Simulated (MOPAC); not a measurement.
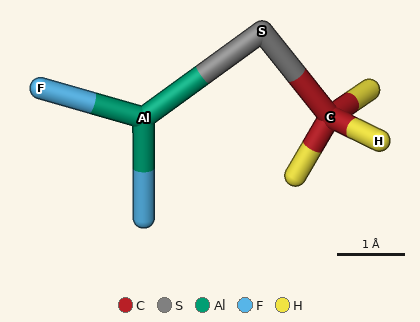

Figure 1. The input geometry (stick view, seen at a tilt). Sticks mark near contacts. Bond lengths as drawn: Al–F 1.66 Å, Al–S 2.24 Å, C–H 1.10 Å and C–S 1.79 Å.

**Run report: CH$_{3}$AlF$_{2}$S, frequency calculation (part 1 of 2)**

- system: CH$_{3}$AlF$_{2}$S, SMILES C[S][Al]([F])[F]
- method: PM3, closed shell (MOPAC 23.2.5)

The geometry was optimised with PM3.

## Input (run.mop)
```
PM3 FORCE THERMO SINGLET THREADS=1 AUX(PRECISION=6)
frequencies of CH3AlF2S
C[S][Al]([F])[F]
C     -0.611243 +1    -0.153734 +1     1.035547 +1
S      0.484714 +1    -1.367014 +1     0.309430 +1
Al     0.871759 +1     0.082150 +1    -1.356328 +1
F      1.883625 +1    -0.244889 +1    -2.625301 +1
F      0.222520 +1     1.598197 +1    -1.521718 +1
H     -1.618342 +1    -0.576346 +1     1.174681 +1
H     -0.270339 +1     0.124756 +1     2.044604 +1
H     -0.743541 +1     0.783972 +1     0.482368 +1
```

Machine: 1 thread of Intel Xeon @ 2.90GHz (Ice Lake), 64 GiB of memory available, shared host.

Run as:
```bash
mopac run.mop
```

## What the program printed
```
MOPAC v23.2.5
PM3 CALCULATION RESULTS

 *  PM3        - The PM3 Hamiltonian to be used
 *  SINGLET    - SPIN STATE DEFINED AS A SINGLET
 *  FORCE      - FORCE CALCULATION SPECIFIED
 *  THREADS=1  - MULTI-THREADING NOT USED
 *  AUX        - OUTPUT AUXILIARY INFORMATION
 *  THERMO     - THERMODYNAMIC QUANTITIES TO BE CALCULATED
PM3 FORCE THERMO SINGLET THREADS=1 AUX(PRECISION=6)
 frequencies of CH3AlF2S
 C[S][Al]([F])[F]
   ATOM   CHEMICAL          X               Y               Z
  NUMBER   SYMBOL      (ANGSTROMS)     (ANGSTROMS)     (ANGSTROMS)

     1       C         -0.61124300  *  -0.15373400  *   1.03554700  *
     2       S          0.48471400  *  -1.36701400  *   0.30943000  *
     3      Al          0.87175900  *   0.08215000  *  -1.35632800  *
     4       F          1.88362500  *  -0.24488900  *  -2.62530100  *
     5       F          0.22252000  *   1.59819700  *  -1.52171800  *
     6       H         -1.61834200  *  -0.57634600  *   1.17468100  *
     7       H         -0.27033900  *   0.12475600  *   2.04460400  *
     8       H         -0.74354100  *   0.78397200  *   0.48236800  *

          CARTESIAN COORDINATES

    NO.       ATOM           X           Y           Z

     1         C         -0.6112     -0.1537      1.0355
     2         S          0.4847     -1.3670      0.3094
     3        Al          0.8718      0.0822     -1.3563
     4         F          1.8836     -0.2449     -2.6253
     5         F          0.2225      1.5982     -1.5217
     6         H         -1.6183     -0.5763      1.1747
     7         H         -0.2703      0.1248      2.0446
     8         H         -0.7435      0.7840      0.4824

           Empirical Formula: C H3 S Al F2  =     8 atoms

      MOLECULAR POINT GROUP   :   Cs

 SINGLET STATE CALCULATION

      RHF CALCULATION, NO. OF DOUBLY OCCUPIED LEVELS = 15

          HEAT OF FORMATION =    -194.779151 KCALS/MOLE

          CARTESIAN COORDINATE DERIVATIVES

   NUMBER  ATOM         X            Y            Z

     1       C      0.006186    -0.003845    -0.001050
     2       S     -0.000018    -0.002505    -0.005250
     3      Al      0.014687     0.004725     0.006104
     4       F     -0.001495     0.000255     0.000206
     5       F     -0.013895    -0.001732    -0.015701
     6       H     -0.001649     0.012828     0.011274
     7       H     -0.014571    -0.008526    -0.012741
     8       H      0.010755    -0.001199     0.017159

 DIPOLE           X         Y         Z       TOTAL
 POINT-CHG.    -0.486    -0.621    -0.001     0.789
 HYBRID        -1.190     0.146    -0.001     1.198
 SUM           -1.676    -0.475    -0.002     1.742

          GRADIENT NORM =   0.04429

          MOLECULAR WEIGHT =  112.07

          ROTATIONAL CONSTANTS IN CM(-1)

          A =    0.16387549   B =    0.06915588   C =    0.04907015

           PRINCIPAL MOMENTS OF INERTIA IN UNITS OF 10**(-40)*GRAM-CM**2

          A =      170.8172   B =      404.7776   C =      570.4640

          ORIENTATION OF MOLECULE IN FORCE CALCULATION

    NO.       ATOM         X         Y         Z

     1          C      -1.4969   -1.6198    0.0000
     2          S       0.2921   -1.6198    0.0000
     3         Al       0.2225    0.6207    0.0000
     4          F       1.5792    1.5696   -0.0016
     5          F      -1.1363    1.5699    0.0015
     6          H      -1.8837   -2.1826   -0.8636
     7          H      -1.8865   -2.1431    0.8868
     8          H      -1.9893   -0.6402   -0.0241

    FIRST DERIVATIVES WILL BE USED IN THE CALCULATION OF SECOND DERIVATIVES

          ESTIMATED TIME TO COMPLETE CALCULATION =        0.19 SECONDS

    FOR POINT-GROUP Cs   THERE ARE   2 UNIQUE SYMMETRY FUNCTIONS.

 STEP:   1 TIME =     0.00 SECS, INTEGRAL =      0.00 TIME LEFT: 172799.99
 STEP:   2 TIME =     0.00 SECS, INTEGRAL =      0.01 TIME LEFT: 172799.99
 STEP:   3 TIME =     0.00 SECS, INTEGRAL =      0.01 TIME LEFT: 172799.98
 STEP:   4 TIME =     0.00 SECS, INTEGRAL =      0.02 TIME LEFT: 172799.98
 STEP:   5 TIME =     0.00 SECS, INTEGRAL =      0.02 TIME LEFT: 172799.98
 STEP:   6 TIME =     0.00 SECS, INTEGRAL =      0.02 TIME LEFT: 172799.98
 STEP:   7 TIME =     0.00 SECS, INTEGRAL =      0.02 TIME LEFT: 172799.98
 STEP:   8 TIME =     0.00 SECS, INTEGRAL =      0.02 TIME LEFT: 172799.97
 STEP:   9 TIME =     0.00 SECS, INTEGRAL =      0.03 TIME LEFT: 172799.97
 STEP:  10 TIME =     0.00 SECS, INTEGRAL =      0.03 TIME LEFT: 172799.97
 STEP:  11 TIME =     0.00 SECS, INTEGRAL =      0.03 TIME LEFT: 172799.96
 STEP:  12 TIME =     0.00 SECS, INTEGRAL =      0.04 TIME LEFT: 172799.96
 STEP:  13 TIME =     0.00 SECS, INTEGRAL =      0.04 TIME LEFT: 172799.96
 STEP:  14 TIME =     0.00 SECS, INTEGRAL =      0.04 TIME LEFT: 172799.96
 STEP:  15 TIME =     0.00 SECS, INTEGRAL =      0.04 TIME LEFT: 172799.96
 STEP:  16 TIME =     0.00 SECS, INTEGRAL =      0.04 TIME LEFT: 172799.95
 STEP:  17 TIME =     0.00 SECS, INTEGRAL =      0.05 TIME LEFT: 172799.95
 STEP:  18 TIME =     0.00 SECS, INTEGRAL =      0.05 TIME LEFT: 172799.95
 STEP:  19                       INTEGRAL =      0.05 TIME LEFT: 172799.95
 STEP:  20                       INTEGRAL =      0.05 TIME LEFT: 172799.95
 STEP:  21                       INTEGRAL =      0.05 TIME LEFT: 172799.95
 STEP:  22 TIME =     0.00 SECS, INTEGRAL =      0.05 TIME LEFT: 172799.95
 STEP:  23 TIME =     0.00 SECS, INTEGRAL =      0.05 TIME LEFT: 172799.94
 STEP:  24 TIME =     0.00 SECS, INTEGRAL =      0.05 TIME LEFT: 172799.94

(To convert to Hartree/Bohr^2, multiply by (10^(-21) x N x a0^2)/(4.184 x 627.51) =  0.0642)

           FORCE MATRIX IN MILLIDYNES/ANGSTROM

                  C  1       S  2      Al  3       F  4       F  5       H  6
 ------------------------------------------------------------------------------
     C    1  12.013047
     S    2   2.617127   3.839961
    Al    3   0.137826   0.416050   9.556203
     F    4   0.037496   0.224163   5.948647   6.334881
     F    5   0.044915   0.229028   5.901466   0.392851   6.302395
     H    6   4.686873   0.468779   0.041555   0.006582   0.007780   5.474722
     H    7   4.689469   0.468532   0.041390   0.006281   0.007746   0.612778
     H    8   4.769413   0.458229   0.371417   0.006536   0.074815   0.588952

                  H  7       H  8
 ------------------------------
     H    7   5.474722
     H    8   0.587083   5.576251

          HEAT OF FORMATION =    -194.779151 KCALS/MOLE

          ZERO POINT ENERGY      27.753 KCAL/MOL

         NOTE: SYSTEM IS NOT A GROUND STATE, THEREFORE ZERO POINT
         ENERGY IS NOT MEANINGFULL. ZERO POINT ENERGY PRINTED
         DOES NOT INCLUDE THE  1 IMAGINARY FREQUENCIES

           NORMAL COORDINATE ANALYSIS (Total motion = 1 Angstrom)

   Root No.       1         2         3         4         5         6         7         8

                 1 A"      2 A"      1 A'      3 A"      2 A'      3 A'      4 A'      5 A'

                -264.1      89.3     151.6     200.0     206.6     234.8     280.9     766.8

           1   -0.0000    0.0001    0.0344   -0.0000    0.0443   -0.0450    0.0265    0.2579
           2   -0.0000   -0.0000   -0.1209   -0.0000    0.1614   -0.1088    0.0791    0.0301
           3   -0.0072    0.1353   -0.0001   -0.0181   -0.0000    0.0000    0.0001   -0.0002
           4    0.0000   -0.0000    0.0294   -0.0001    0.0470   -0.0524    0.0314   -0.1141
           5    0.0000    0.0000    0.0315    0.0000    0.0783    0.1019   -0.1224   -0.0081
           6    0.0133   -0.0640   -0.0000   -0.0929   -0.0000    0.0000   -0.0001    0.0001
           7   -0.0000   -0.0000   -0.0752    0.0003   -0.0424    0.0521   -0.0250    0.0010
           8   -0.0000    0.0000    0.0251   -0.0000   -0.0589    0.0553    0.1398   -0.0006
           9   -0.0005   -0.0107    0.0001    0.3996    0.0000   -0.0000    0.0000    0.0000
          10   -0.0000    0.0000    0.0265   -0.0002   -0.0037    0.1158    0.0967   -0.0018
          11   -0.0000   -0.0000   -0.1203    0.0000   -0.1164   -0.0324   -0.0468    0.0011
          12   -0.0112    0.0878   -0.0000   -0.2026   -0.0000   -0.0001   -0.0001   -0.0000
          13   -0.0000   -0.0001    0.0013   -0.0001   -0.0467   -0.0704   -0.1321   -0.0020
          14    0.0000    0.0000    0.1322    0.0000   -0.0591   -0.1278   -0.0146    0.0004
          15   -0.0045   -0.0795    0.0001   -0.1952    0.0000    0.0001    0.0001    0.0000
          16   -0.0187   -0.1013    0.0787   -0.0277    0.0303    0.0113   -0.0362    0.2609
          17    0.2752    0.0409   -0.1561   -0.0124    0.1656   -0.1423    0.1253   -0.0306
          18   -0.1713    0.1540    0.0039    0.0011   -0.0005   -0.0003   -0.0023    0.0177
          19    0.0184    0.1016    0.0787    0.0277    0.0303    0.0113   -0.0361    0.2610
          20   -0.2751   -0.0410   -0.1560    0.0123    0.1656   -0.1423    0.1253   -0.0306
          21   -0.1713    0.1538   -0.0042    0.0011    0.0005    0.0002    0.0025   -0.0181
          22    0.0002    0.0002   -0.0154   -0.0000   -0.0009   -0.0681    0.0947    0.0778
          23   -0.0000   -0.0001   -0.1460   -0.0000    0.1403   -0.1223    0.1125   -0.0526
          24    0.3139    0.2451   -0.0001   -0.0310    0.0000    0.0000    0.0001   -0.0000

   Root No.       9        10        11        12        13        14        15        16

                 6 A'      4 A"      7 A'      8 A'      5 A"      9 A'     10 A'      6 A"

                 908.8     923.6    1009.8    1050.2    1359.5    1384.1    1479.9    3073.6

           1    0.0082    0.0000    0.0249    0.0380   -0.0001    0.0368   -0.0379   -0.0001
           2   -0.0117   -0.0001   -0.0445   -0.0484    0.0000    0.0374    0.0183    0.0000
           3   -0.0000   -0.0699    0.0001    0.0001   -0.0450   -0.0000    0.0002   -0.0563
           4   -0.0022    0.0001   -0.0044   -0.0044   -0.0000    0.0036   -0.0029   -0.0000
           5    0.0052    0.0000    0.0095    0.0094   -0.0000    0.0004    0.0013   -0.0000
           6    0.0000    0.0136   -0.0001   -0.0001   -0.0000   -0.0001    0.0000   -0.0002
           7   -0.0017   -0.0000    0.0908   -0.0469    0.0000    0.0029   -0.0068    0.0000
           8    0.2142    0.0000   -0.0052   -0.0062   -0.0000    0.0012   -0.0030   -0.0000
           9    0.0000    0.0008   -0.0001    0.0000    0.0005    0.0000   -0.0000   -0.0000
          10   -0.2262   -0.0001   -0.0643    0.0332    0.0000   -0.0012    0.0018    0.0000
          11   -0.1548    0.0001   -0.0448    0.0229   -0.0000   -0.0006    0.0015   -0.0000
          12    0.0002    0.0001   -0.0001   -0.0002   -0.0005   -0.0000   -0.0001    0.0001
          13    0.2267   -0.0001   -0.0686    0.0268    0.0000   -0.0008    0.0009    0.0000
          14   -0.1563   -0.0001    0.0475   -0.0194    0.0000    0.0001   -0.0024    0.0000
          15   -0.0002    0.0005    0.0002    0.0001    0.0001    0.0001    0.0000   -0.0001
          16   -0.0427   -0.3782   -0.1704   -0.2227    0.1494   -0.2504    0.1211    0.1567
          17    0.0374   -0.0325    0.1175    0.1530   -0.2095   -0.2249   -0.1841    0.2403
          18   -0.0053    0.1278   -0.0125   -0.0113    0.0516    0.2513    0.0689    0.3552
          19   -0.0427    0.3786   -0.1701   -0.2224   -0.1494   -0.2507    0.1212   -0.1562
          20    0.0374    0.0323    0.1175    0.1529    0.2096   -0.2248   -0.1840   -0.2403
          21    0.0053    0.1272    0.0131    0.0120    0.0519   -0.2509   -0.0688    0.3554
          22    0.0974    0.0001    0.2586    0.2559    0.0003   -0.0928    0.4341   -0.0000
          23    0.0318   -0.0001    0.0822    0.0754   -0.0000   -0.0332    0.2061    0.0001
          24   -0.0001    0.1139    0.0000    0.0001    0.4289    0.0002   -0.0002   -0.0301

   Root No.      17        18

                11 A'     12 A'

                3089.9    3204.2

           1    0.0028    0.0245
           2   -0.0505   -0.0001
           3   -0.0001    0.0001
           4   -0.0001    0.0005
           5   -0.0002    0.0000
           6    0.0000    0.0002
           7   -0.0001   -0.0001
           8    0.0000    0.0002
           9    0.0000   -0.0001
          10   -0.0000    0.0000
          11    0.0000   -0.0000
          12    0.0001   -0.0001
          13   -0.0000    0.0001
          14   -0.0002   -0.0001
          15   -0.0001   -0.0002
          16    0.0853   -0.0909
          17    0.1012   -0.1597
          18    0.2091   -0.2574
          19    0.0849   -0.0907
          20    0.1013   -0.1595
          21   -0.2094    0.2577
          22   -0.1943   -0.1277
          23    0.4098    0.3169
          24    0.0001    0.0001

           MASS-WEIGHTED COORDINATE ANALYSIS (NORMAL COORDINATES)

   Root No.       1         2         3         4         5         6         7         8

                 1 A"      2 A"      1 A'      3 A"      2 A'      3 A'      4 A'      5 A'

                -264.1      89.3     151.6     200.0     206.6     234.8     280.9     766.8

           1   -0.0000    0.0005    0.1125   -0.0000    0.1409   -0.1280    0.0693    0.7614
           2   -0.0000   -0.0002   -0.3956   -0.0000    0.5131   -0.3096    0.2073    0.0888
           3   -0.0442    0.5402   -0.0003   -0.0254   -0.0000    0.0000    0.0002   -0.0005
           4    0.0001   -0.0002    0.1572   -0.0002    0.2444   -0.2437    0.1343   -0.5503
           5    0.0000    0.0001    0.1684    0.0000    0.4066    0.4737   -0.5237   -0.0391
           6    0.1334   -0.4173   -0.0002   -0.2130   -0.0001    0.0002   -0.0002    0.0003
           7   -0.0000   -0.0001   -0.3685    0.0006   -0.2020    0.2220   -0.0982    0.0044
           8   -0.0000    0.0000    0.1231   -0.0001   -0.2805    0.2360    0.5489   -0.0026
           9   -0.0048   -0.0641    0.0004    0.8407    0.0001   -0.0001    0.0001    0.0000
          10   -0.0000    0.0002    0.1092   -0.0003   -0.0146    0.4145    0.3187   -0.0066
          11   -0.0000   -0.0000   -0.4948    0.0001   -0.4654   -0.1158   -0.1542    0.0041
          12   -0.0864    0.4410   -0.0000   -0.3576   -0.0000   -0.0003   -0.0005   -0.0000
          13   -0.0000   -0.0004    0.0054   -0.0003   -0.1867   -0.2521   -0.4351   -0.0073
          14    0.0000    0.0000    0.5439    0.0000   -0.2364   -0.4574   -0.0480    0.0017
          15   -0.0344   -0.3994    0.0002   -0.3446    0.0001    0.0002    0.0005    0.0001
          16   -0.0331   -0.1172    0.0746   -0.0113    0.0279    0.0093   -0.0275    0.2231
          17    0.4876    0.0473   -0.1479   -0.0050    0.1525   -0.1173    0.0951   -0.0262
          18   -0.3035    0.1782    0.0037    0.0005   -0.0005   -0.0003   -0.0017    0.0152
          19    0.0326    0.1175    0.0746    0.0113    0.0279    0.0093   -0.0274    0.2231
          20   -0.4876   -0.0475   -0.1478    0.0050    0.1525   -0.1173    0.0951   -0.0262
          21   -0.3037    0.1780   -0.0040    0.0004    0.0005    0.0002    0.0019   -0.0155
          22    0.0004    0.0002   -0.0146   -0.0000   -0.0008   -0.0561    0.0718    0.0665
          23   -0.0001   -0.0001   -0.1383   -0.0000    0.1292   -0.1008    0.0854   -0.0450
          24    0.5564    0.2836   -0.0001   -0.0126    0.0000    0.0000    0.0001   -0.0000

   Root No.       9        10        11        12        13        14        15        16

                 6 A'      4 A"      7 A'      8 A'      5 A"      9 A'     10 A'      6 A"

                 908.8     923.6    1009.8    1050.2    1359.5    1384.1    1479.9    3073.6

           1    0.0139    0.0001    0.1055    0.2138   -0.0004    0.2019   -0.2180   -0.0004
           2   -0.0199   -0.0003   -0.1886   -0.2721    0.0001    0.2053    0.1053    0.0002
           3   -0.0000   -0.3827    0.0003    0.0005   -0.2639   -0.0000    0.0009   -0.2879
           4   -0.0062    0.0008   -0.0305   -0.0400   -0.0002    0.0323   -0.0276   -0.0003
           5    0.0144    0.0001    0.0658    0.0859   -0.0000    0.0035    0.0126   -0.0001
           6    0.0000    0.1214   -0.0004   -0.0006   -0.0003   -0.0006    0.0001   -0.0021
           7   -0.0045   -0.0002    0.5772   -0.3953    0.0001    0.0239   -0.0584    0.0001
           8    0.5476    0.0001   -0.0329   -0.0524   -0.0000    0.0102   -0.0260   -0.0000
           9    0.0001    0.0066   -0.0005    0.0002    0.0040    0.0001   -0.0002   -0.0002
          10   -0.4854   -0.0005   -0.3431    0.2348    0.0002   -0.0082    0.0131    0.0002
          11   -0.3322    0.0005   -0.2392    0.1617   -0.0002   -0.0041    0.0108   -0.0002
          12    0.0004    0.0004   -0.0004   -0.0011   -0.0038   -0.0002   -0.0010    0.0003
          13    0.4864   -0.0005   -0.3659    0.1892    0.0002   -0.0055    0.0063    0.0002
          14   -0.3354   -0.0004    0.2532   -0.1375    0.0001    0.0009   -0.0177    0.0002
          15   -0.0004    0.0036    0.0011    0.0010    0.0008    0.0007    0.0004   -0.0008
          16   -0.0211   -0.5994   -0.2093   -0.3626    0.2541   -0.3978    0.2017    0.2321
          17    0.0185   -0.0515    0.1444    0.2491   -0.3563   -0.3573   -0.3065    0.3561
          18   -0.0026    0.2025   -0.0154   -0.0184    0.0877    0.3993    0.1147    0.5263
          19   -0.0211    0.6000   -0.2090   -0.3622   -0.2540   -0.3983    0.2018   -0.2315
          20    0.0185    0.0511    0.1443    0.2491    0.3564   -0.3572   -0.3064   -0.3561
          21    0.0026    0.2016    0.0160    0.0195    0.0882   -0.3988   -0.1145    0.5265
          22    0.0481    0.0001    0.3177    0.4168    0.0005   -0.1475    0.7228   -0.0001
          23    0.0157   -0.0002    0.1011    0.1228   -0.0000   -0.0528    0.3432    0.0001
          24   -0.0001    0.1805    0.0000    0.0001    0.7292    0.0003   -0.0003   -0.0446

   Root No.      17        18

                11 A'     12 A'

                3089.9    3204.2

           1    0.0160    0.1488
           2   -0.2913   -0.0007
           3   -0.0004    0.0004
           4   -0.0014    0.0053
           5   -0.0020    0.0003
           6    0.0003    0.0018
           7   -0.0012   -0.0005
           8    0.0000    0.0015
           9    0.0001   -0.0005
          10   -0.0001    0.0002
          11    0.0001   -0.0003
          12    0.0005   -0.0006
          13   -0.0001    0.0005
          14   -0.0015   -0.0006
          15   -0.0005   -0.0017
          16    0.1424   -0.1597
          17    0.1690   -0.2805
          18    0.3491   -0.4522
          19    0.1417   -0.1592
          20    0.1691   -0.2803
          21   -0.3496    0.4528
          22   -0.3244   -0.2244
          23    0.6842    0.5567
          24    0.0001    0.0002

          DESCRIPTION OF VIBRATIONS

 VIBRATION          1    1A"         ATOM PAIR     ENERGY CONTRIBUTION    RADIAL
 FREQUENCY          -264.10         C 1 -- H 7         +33.4% (-99.9%)      0.0%
 TRANSITION DIPOLE   0.0187         C 1 -- H 6         +33.4% (-99.9%)      0.4%
 TRAVEL (Ang.)       0.8813         C 1 -- H 8         +32.7% (-99.9%)      0.1%
 REDUCED MASS        0.3287         C 1 -- S 2          +0.3% (-19.7%)      0.0%
 EFFECTIVE MASS      0.6652
 FORCE CONSTANT     -0.0135

 VIBRATION          2    2A"         ATOM PAIR     ENERGY CONTRIBUTION    RADIAL
 FREQUENCY            89.31         C 1 -- S 2         +23.3% (634.6%)      0.0%
 TRANSITION DIPOLE   0.2368         C 1 -- Al3         +22.1% (616.9%)      0.0%
 TRAVEL (Ang.)       0.4851         C 1 -- H 8         +21.5% (608.5%)      0.1%
 REDUCED MASS        3.2090         C 1 -- H 6         +16.4% (531.7%)     61.6%
 EFFECTIVE MASS    270.4926         C 1 -- H 7         +16.4% (531.7%)     65.6%
 FORCE CONSTANT      0.0151
```

The MOPAC run behind this (8 atoms in its input) took 0.1 s of wall time on one thread of Intel Xeon Platinum 8375C (Ice Lake). The machine was shared, so the time is rough.
